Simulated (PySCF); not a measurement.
```csv
atom,x (Å),y (Å),z (Å)
Bi,0.0000,0.0000,-0.1644
N,1.4988,-0.2446,1.2229
H,2.4695,-0.3758,0.9453
H,1.3794,-0.2109,2.2339
N,-1.4988,0.2446,1.2229
H,-2.4695,0.3758,0.9453
H,-1.3794,0.2109,2.2339
```

Core potentials replace the inner electrons of Bi.

Computed with RKS PBE0, Bi def2-SVP with ECP60, N def2-SVP, H def2-SVP; non-relativistic Hamiltonian with scalar-relativistic core potentials where named; density fitting (PySCF 2.14.0).

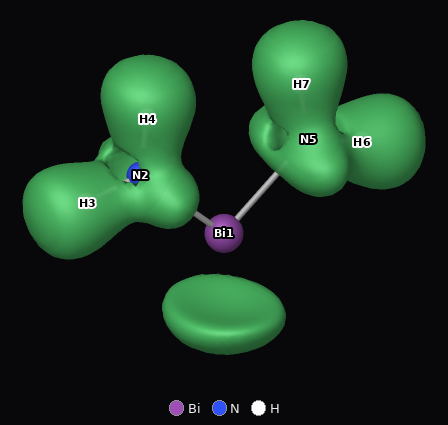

BiH$_{4}$N$_{2}$ (charge +1). Isosurface of the electron localisation function at 0.75 (green), seen at a tilt. Core shells and regions of very low density are left out.

Describe the localisation domains.

At this value the surface marks out one lobe on Bi, pointing away from the bonds (lone pairs) and two joined regions spread over several atoms (H, N), in which their bonds and any lone pairs are merged.

Values along some short contacts:
Bi–N (2.06 Å): the ELF peaks at about 0.85 in the valence shell of N, 0.6 Å from its nucleus, and drops to about 0.20 between the two atoms. N–H (1.02 Å): the ELF climbs to about 1 towards the hydrogen, as it does in any bond to H (an ordinary covalent bond to hydrogen).

The PySCF run behind this (7 atoms in its input) took 6.8 s of wall time on 2 threads of Intel Xeon 6975P-C (Granite Rapids). The host was shared with other jobs.
